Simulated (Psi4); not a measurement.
**PH₃: excited-state calculation**

- system: PH₃, SMILES P
- method: TDA (CAM-B3LYP)/aug-cc-pVQZ, RKS (Psi4 1.11)

The geometry comes from this level: PBE0-D4/def2-TZVP.

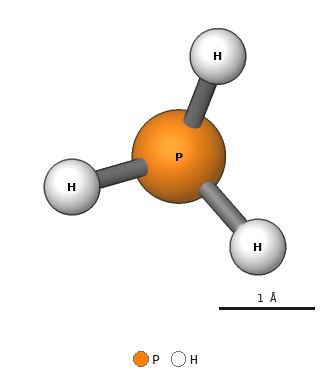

The input geometry (ball-and-stick view, seen on its broad side). Bond lengths as drawn: H–P 1.42 Å.

**Input file (calc.dat)**
```python
memory 1.6 GB

molecule geom {
  0 1
  P      0.346000    -0.326500    -0.332800
  H      0.630900    -0.034000     1.027000
  H     -1.005500    -0.663000    -0.057200
  H      0.028700     1.023500    -0.636900
  units angstrom
  symmetry c1
}

set basis aug-cc-pVQZ
set puream true
set scf_type df
set dft_radial_points 99
set dft_spherical_points 590
set save_jk true

from psi4.driver.procrouting.response.scf_response import tdscf_excitations
e, wfn = energy('cam-b3lyp', return_wfn=True)
states = tdscf_excitations(wfn, states=4, tda=True)
print_variables()
```

Run on 1 thread of AMD EPYC (Zen 3), 16 GiB of memory available, shared host.

Command:
```bash
psi4 -n 1 calc.dat calc.out
```

**The program's output**
```
Psi4 1.11 release

   => Loading Basis Set <=

    Name: AUG-CC-PVQZ
    Role: ORBITAL
    Keyword: BASIS

         ---------------------------------------------------------
                                   SCF
                              RKS Reference
                        1 Threads,   1525 MiB Core
         ---------------------------------------------------------

  ==> Geometry <==

    Molecular point group: c1
    Full point group: C1

    Geometry (in Angstrom), charge = 0, multiplicity = 1:

       Center              X                  Y                   Z               Mass
    ------------   -----------------  -----------------  -----------------  -----------------
         P            0.041024776755    -0.038715484097    -0.039465485435    30.973761998420
         H            0.325924776755     0.253784515903     1.320334514565     1.007825032230
         H           -1.310475223245    -0.375215484097     0.236134514565     1.007825032230
         H           -0.276275223245     1.311284515903    -0.343565485435     1.007825032230

  Running in c1 symmetry.

  Rotational constants: A =      4.44589  B =      4.44523  C =      3.93621 [cm^-1]
  Rotational constants: A = 133284.46638  B = 133264.53538  C = 118004.66813 [MHz]
  Nuclear repulsion =   17.542621841641523

  Charge       = 0
  Multiplicity = 1
  Electrons    = 18
  Nalpha       = 9
  Nbeta        = 9

  ==> Algorithm <==

  SCF Algorithm Type is DF.
  DIIS enabled.
  MOM disabled.
  Fractional occupation disabled.
  Guess Type is SAD.
  Energy threshold   = 1.00e-06
  Density threshold  = 1.00e-06
  Integral threshold = 1.00e-12

  ==> Primary Basis <==

  Basis Set: AUG-CC-PVQZ
    Blend: AUG-CC-PVQZ
    Number of shells: 64
    Number of basis functions: 222
    Number of Cartesian functions: 274
    Spherical Harmonics?: true
    Max angular momentum: 4

  ==> DFT Potential <==

   => LibXC <=

    Version 7.1.2

   => Composite Functional: CAM-B3LYP <=

    CAM-B3LYP Hyb-GGA Exchange-Correlation Functional

    Deriv               =              1
    GGA                 =           TRUE
    Meta                =          FALSE

    Exchange Hybrid     =           TRUE
    MP2 Hybrid          =          FALSE

   => Exchange Functionals <=

    0.3500         Becke 88 [omega = 0.3300]
    0.4600   Short-range recipe for B88 functional - erf [omega = 0.3300]

   => Exact (HF) Exchange <=

    0.4600            HF,LR [omega = 0.3300]
    0.1900               HF

   => Correlation Functionals <=

    0.1900   Vosko, Wilk & Nusair (VWN5)
    0.8100   Lee, Yang & Parr

   => LibXC Density Thresholds  <==

    XC_HYB_GGA_XC_CAM_B3LYP:  1.00E-14

   => Molecular Quadrature <=

    Radial Scheme          =       TREUTLER
    Pruning Scheme         =           NONE
    Nuclear Scheme         =       TREUTLER

    Blocking Scheme        =         OCTREE
    BS radius alpha        =              1
    Pruning alpha          =              1
    Radial Points          =             99
    Spherical Points       =            590
    Total Points           =         227542
    Total Blocks           =           1696
    Max Points             =            256
    Max Functions          =            222
    Weights Tolerance      =       1.00E-15

   => Loading Basis Set <=

    Name: (AUG-CC-PVQZ AUX)
    Role: JKFIT
    Keyword: DF_BASIS_SCF

  ==> Integral Setup <==

  DFHelper Memory: AOs need 0.468 GiB; user supplied 0.468 GiB.
  SCF_SUBTYPE=INCORE selected. In-core MEM_DF algorithm will be used.
  Using in-core AOs.

  ==> MemDFJK: Density-Fitted J/K Matrices <==

    J tasked:                   Yes
    K tasked:                   Yes
    wK tasked:                  Yes
    Omega:                3.300E-01
    Memory [MiB]:               478
    Algorithm:                 Core
    Schwarz Cutoff:           1E-12
    Mask sparsity (%):       0.0000
    Fitting Condition:        1E-10

   => Auxiliary Basis Set <=

  Basis Set: (AUG-CC-PVQZ AUX)
    Blend: AUG-CC-PVQZ-JKFIT
    Number of shells: 100
    Number of basis functions: 412
    Number of Cartesian functions: 550
    Spherical Harmonics?: true
    Max angular momentum: 5

  Cached 33.4% of DFT collocation blocks in 0.458 [GiB].

  Minimum eigenvalue in the overlap matrix is 3.9821836605E-05.
  Reciprocal condition number of the overlap matrix is 4.2486259827E-06.
    Using symmetric orthogonalization.

  ==> Pre-Iterations <==

  SCF Guess: Superposition of Atomic Densities via on-the-fly atomic UHF (no occupation information).

   -------------------------
    Irrep   Nso     Nmo
   -------------------------
     A        222     222
   -------------------------
    Total     222     222
   -------------------------

  ==> Iterations <==

                           Total Energy        Delta E     RMS |[F,P]|

   @DF-RKS iter SAD:  -342.83012805957981   -3.42830e+02   0.00000e+00
   @DF-RKS iter   1:  -343.12478123416895   -2.94653e-01   1.29011e-03 ADIIS/DIIS
   @DF-RKS iter   2:  -343.15101567479309   -2.62344e-02   8.02799e-04 ADIIS/DIIS
   @DF-RKS iter   3:  -343.16469811866864   -1.36824e-02   3.69643e-05 DIIS
   @DF-RKS iter   4:  -343.16479196939321   -9.38507e-05   1.50008e-05 DIIS
   @DF-RKS iter   5:  -343.16480099047908   -9.02109e-06   1.40602e-06 DIIS
   @DF-RKS iter   6:  -343.16480115828767   -1.67809e-07   2.15283e-07 DIIS
  Energy and wave function converged.

  ==> Post-Iterations <==

   Electrons on quadrature grid:
      Ntotal   =   18.0000001562 ; deviation = 1.562e-07

    Orbital Energies [Eh]
    ---------------------

    Doubly Occupied:

       1A    -77.168355     2A     -6.630274     3A     -4.793631
       4A     -4.793631     5A     -4.789530     6A     -0.726586
       7A     -0.448531     8A     -0.448496     9A     -0.339170

    Virtual:

      10A      0.004988    11A      0.035323    12A      0.035326
      13A      0.045518    14A      0.045531    15A      0.048949
      16A      0.083768    17A      0.099450    18A      0.099458
      19A      0.110918    20A      0.110922    21A      0.112622
      22A      0.173267    23A      0.173270    24A      0.201083
      25A      0.209747    26A      0.209753    27A      0.213619
      28A      0.224216    29A      0.224226    30A      0.232853
      31A      0.262622    32A      0.267626    33A      0.267627
      34A      0.320220    35A      0.337710    36A      0.337713
      37A      0.358474    38A      0.404615    39A      0.404618
      40A      0.413732    41A      0.444030    42A      0.463161
      43A      0.465108    44A      0.465119    45A      0.484290
      46A      0.484293    47A      0.502503    48A      0.502509
      49A      0.582524    50A      0.602802    51A      0.613106
      52A      0.615037    53A      0.615042    54A      0.651286
      55A      0.651297    56A      0.673942    57A      0.710154
      58A      0.710165    59A      0.730410    60A      0.753444
      61A      0.753486    62A      0.829283    63A      0.831462
      64A      0.831470    65A      0.855099    66A      0.855125
      67A      0.862348    68A      0.992657    69A      0.992661
      70A      1.047051    71A      1.047094    72A      1.056092
      73A      1.068630    74A      1.083566    75A      1.083578
      76A      1.087547    77A      1.149456    78A      1.149457
      79A      1.200132    80A      1.259743    81A      1.297724
      82A      1.297729    83A      1.302021    84A      1.311635
      85A      1.311674    86A      1.323520    87A      1.359432
      88A      1.359439    89A      1.398637    90A      1.474896
      91A      1.524852    92A      1.524863    93A      1.555035
      94A      1.555058    95A      1.594030    96A      1.640886
      97A      1.640908    98A      1.673559    99A      1.681808
     100A      1.729473   101A      1.729479   102A      1.775723
     103A      1.775765   104A      1.850843   105A      1.850891
     106A      1.874809   107A      1.903099   108A      1.919790
     109A      1.945912   110A      1.945950   111A      1.950364
     112A      1.992476   113A      1.992508   114A      2.096387
     115A      2.102152   116A      2.102190   117A      2.153513
     118A      2.153581   119A      2.185319   120A      2.193120
     121A      2.193137   122A      2.254525   123A      2.320014
     124A      2.320154   125A      2.490078   126A      2.490117
     127A      2.540004   128A      2.562950   129A      2.563006
     130A      2.656235   131A      2.685049   132A      2.806539
     133A      2.806566   134A      2.833874   135A      2.851638
     136A      2.851645   137A      2.982017   138A      2.982086
     139A      2.995973   140A      3.020703   141A      3.059485
     142A      3.065262   143A      3.065276   144A      3.155020
     145A      3.204889   146A      3.204912   147A      3.215512
     148A      3.235792   149A      3.329470   150A      3.329576
     151A      3.386833   152A      3.386880   153A      3.453977
     154A      3.453987   155A      3.515250   156A      3.560319
     157A      3.623317   158A      3.623381   159A      3.756188
     160A      3.852239   161A      3.852269   162A      4.059306
     163A      4.136732   164A      4.136737   165A      4.238926
     166A      4.239036   167A      4.299696   168A      4.339581
     169A      4.407286   170A      4.407399   171A      6.393024
     172A      6.393027   173A      6.411975   174A      6.453863
     175A      6.456240   176A      6.456257   177A      6.458675
     178A      6.632774   179A      6.640292   180A      6.640417
     181A      6.714236   182A      6.714354   183A      6.770026
     184A      6.770107   185A      6.824870   186A      7.141718
     187A      7.169335   188A      7.220386   189A      7.220495
     190A      7.270443   191A      7.316029   192A      7.316169
     193A      7.456574   194A      7.456608   195A      7.929830
     196A      8.029711   197A      8.029724   198A      8.226290
     199A      8.246964   200A      8.247028   201A      8.272275
     202A      8.272327   203A      8.356798   204A      8.366901
     205A      8.366956   206A      8.633000   207A      8.633052
     208A      8.736861   209A      8.767647   210A      8.997501
     211A      9.124040   212A      9.124147   213A      9.145177
     214A      9.286070   215A      9.286114   216A      9.485574
     217A      9.531684   218A      9.531758   219A      9.912954
     220A     10.696972   221A     10.697285   222A     18.019413

    Final Occupation by Irrep:
              A
    DOCC [     9 ]
    NA   [     9 ]
    NB   [     9 ]

  @DF-RKS Final Energy:  -343.16480115828767

   => Energetics <=

    Nuclear Repulsion Energy =             17.5426218416415232
    One-Electron Energy =                -508.4400623739263665
    Two-Electron Energy =                 166.1295379356459421
    DFT Exchange-Correlation Energy =     -18.3968985616487650
    Empirical Dispersion Energy =           0.0000000000000000
    VV10 Nonlocal Energy =                  0.0000000000000000
    Total Energy =                       -343.1648011582876734

Computation Completed

Properties will be evaluated at   0.000000,   0.000000,   0.000000 [a0]

Properties computed using the SCF density matrix

 Multipole Moments:

 ------------------------------------------------------------------------------------
     Multipole            Electronic (a.u.)      Nuclear  (a.u.)        Total (a.u.)
 ------------------------------------------------------------------------------------

 L = 1.  Multiply by 2.5417464519 to convert [e a0] to [Debye]
 Dipole X            :          1.0747974           -1.2197313           -0.1449339
 Dipole Y            :         -1.0142658            1.1510724            0.1368066
 Dipole Z            :         -1.0340158            1.1733711            0.1393554
 Magnitude           :                                                    0.2431909

 ------------------------------------------------------------------------------------

	total time  =         19 seconds =       0.32 minutes

******************************************************************************************
**********                               WARNING                                **********
**********       The names of excited state variables changed between 1.5       **********
**********     and 1.6. For a quick solution, remove the symmetry specifier     **********
**********   from the variable name. For full details, see 'Notes on Psivars'   **********
**********                        in the documentation.                         **********
******************************************************************************************

         ---------------------------------------------------------
                         TDSCF excitation energies
         ---------------------------------------------------------

  ==> Options <==

     Residual threshold  : 1.0000e-04
     Initial guess       : denominators
     Reference           : RHF
     Solver type         : TDA (Davidson)

  ==> Requested Excitations <==

      4 singlet states with A symmetry

  ==> Seeking the lowest 4 singlet states with A symmetry

                         Generalized Davidson Solver

  ==> Options <==

    Max number of iterations        = 60
    Eigenvector tolerance           = 1.0000e-04
    Max number of expansion vectors = 800

  => Iterations <=
                           Max[D[value]]     Max[|R|]   # vectors
  DavidsonSolver iter   1:   2.93353e-01  7.93267e-02     16
  DavidsonSolver iter   2:   1.25481e-02  2.36254e-02     20
  DavidsonSolver iter   3:   8.58419e-04  7.63641e-03     24
  DavidsonSolver iter   4:   4.18232e-05  1.87289e-03     28
  DavidsonSolver iter   5:   2.61176e-06  3.64459e-04     32
  DavidsonSolver iter   6:   7.26279e-08  6.36568e-05     35      Converged

******************************************************************************************
**********                               WARNING                                **********
**********  Length-gauge rotatory strengths are **NOT** gauge-origin invariant  **********
******************************************************************************************

                                    Excitation Energy         Total Energy        Oscillator Strength             Rotatory Strength
     #   Sym: GS->ES (Trans)        au              eV              au          au (length)    au (velocity)    au (length)    au (velocity)
    ---- -------------------- --------------- --------------- --------------- --------------- --------------- --------------- ---------------
     1        A->A (1 A)       0.24293         6.61050        -342.92187       0.1276          0.1154          0.0000          0.0000
     2        A->A (1 A)       0.26377         7.17748        -342.90103       0.0784          0.0104         -0.0000         -0.0000
     3        A->A (1 A)       0.26379         7.17812        -342.90101       0.0784          0.0104          0.0000          0.0000
     4        A->A (1 A)       0.29001         7.89164        -342.87479       0.0059          0.0016          0.0000          0.0000

Contributing excitations
Only contributions with abs(coeff) > 1.00e-01 will be printed:

Excited State    1 (1 A):   0.24293 au   187.56 nm f = 0.1276
  Sums of squares: Xssq =  1.000000e+00
      9a  ->  10a     0.945382 (89.375%)
      9a  ->  15a    -0.103046 ( 1.062%)
      9a  ->  16a    -0.296184 ( 8.772%)

Excited State    2 (1 A):   0.26377 au   172.74 nm f = 0.0784
  Sums of squares: Xssq =  1.000000e+00
      9a  ->  13a    -0.921086 (84.840%)
      9a  ->  17a    -0.271964 ( 7.396%)
      9a  ->  20a     0.146025 ( 2.132%)

Excited State    3 (1 A):   0.26379 au   172.73 nm f = 0.0784
  Sums of squares: Xssq =  1.000000e+00
      9a  ->  14a    -0.921059 (84.835%)
      9a  ->  18a    -0.271985 ( 7.398%)
      9a  ->  19a    -0.146081 ( 2.134%)

Excited State    4 (1 A):   0.29001 au   157.11 nm f = 0.0059
  Sums of squares: Xssq =  1.000000e+00
      9a  ->  11a     0.950402 (90.326%)
      9a  ->  18a    -0.257721 ( 6.642%)
      9a  ->  22a    -0.124332 ( 1.546%)

******************************************************************************************
**********                               WARNING                                **********
**********       The names of excited state variables changed between 1.5       **********
**********     and 1.6. For a quick solution, remove the symmetry specifier     **********
**********   from the variable name. For full details, see 'Notes on Psivars'   **********
**********                        in the documentation.                         **********
******************************************************************************************

  Variable Map:
  ----------------------------------------------------------------------------
  "CURRENT ENERGY"              =>    -343.164801158288
  "CURRENT REFERENCE ENERGY"    =>    -343.164801158288
  "DD SOLVATION ENERGY"         =>       0.000000000000
  "DFT FUNCTIONAL TOTAL ENERGY" =>    -343.164801158288
  "DFT TOTAL ENERGY"            =>    -343.164801158288
  "DFT VV10 ENERGY"             =>       0.000000000000
  "DFT XC ENERGY"               =>     -18.396898561649
  "GRID ELECTRONS ALPHA"        =>       9.000000078077
  "GRID ELECTRONS BETA"         =>       9.000000078077
  "GRID ELECTRONS TOTAL"        =>      18.000000156155
  "NUCLEAR REPULSION ENERGY"    =>      17.542621841642
  "ONE-ELECTRON ENERGY"         =>    -508.440062373926
  "PCM POLARIZATION ENERGY"     =>       0.000000000000
  "PE ENERGY"                   =>       0.000000000000
  "SCF ITERATION ENERGY"        =>    -343.164801158288
  "SCF ITERATIONS"              =>       6.000000000000
  "SCF TOTAL ENERGY"            =>    -343.164801158288
  "TWO-ELECTRON ENERGY"         =>     166.129537935646
  "XC GRID RADIAL POINTS"       =>      99.000000000000
  "XC GRID SPHERICAL POINTS"    =>     590.000000000000
  "XC GRID TOTAL POINTS"        =>  227542.000000000000

  Array Variable Map:
  ----------------------------------------------------------------------------
  "CURRENT DIPOLE"              =>      -0.144933931158 ... 0.139355358832 1 by 3
  "SCF DIPOLE"                  =>      -0.144933931158 ... 0.139355358832 1 by 3
  "SCF TOTAL ENERGIES"          =>    -342.830128059580 ... -343.164801158288 1 by 7

    Psi4 run time: 0:01:43.21
```

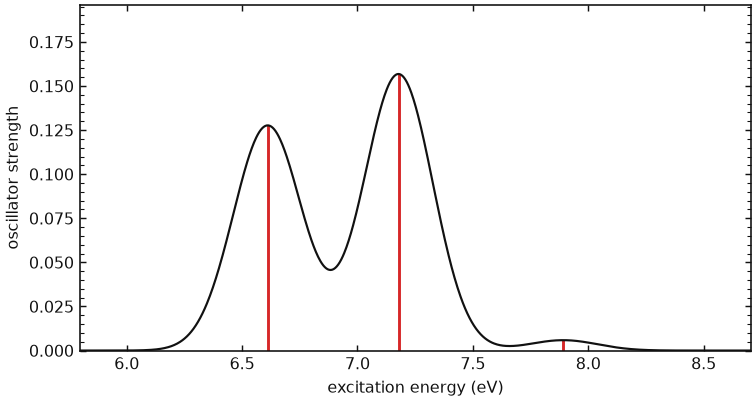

Computed excitations as sticks (degenerate states added up, dark ones marked on the axis), with a Gaussian envelope of 0.35 eV full width at half maximum, scaled to the tallest. Of the 4 states the lowest lies at 6.61 eV (f = 0.128); the strongest line is at 7.18 eV, or 173 nm (f = 0.157, summed over 2 states that lie within 0.004 eV).

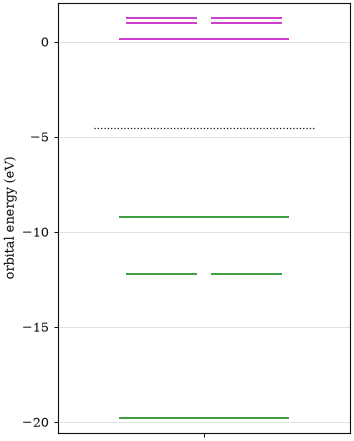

Orbital energies near the frontier; the dotted line parts filled from empty levels, and levels within 0.02 eV of each other stand side by side. Highest filled −9.23 eV, lowest empty 0.14 eV, 9.37 eV apart.

**Summary**

```tsv
quantity	value
outcome	converged
total energy	−343.164801 hartree
basis functions	222
HOMO	−9.23 eV
LUMO	0.14 eV
dipole moment	0.62 D
lowest excitation	6.61 eV
wall time	1.7 min
peak memory	1.2 GiB
```
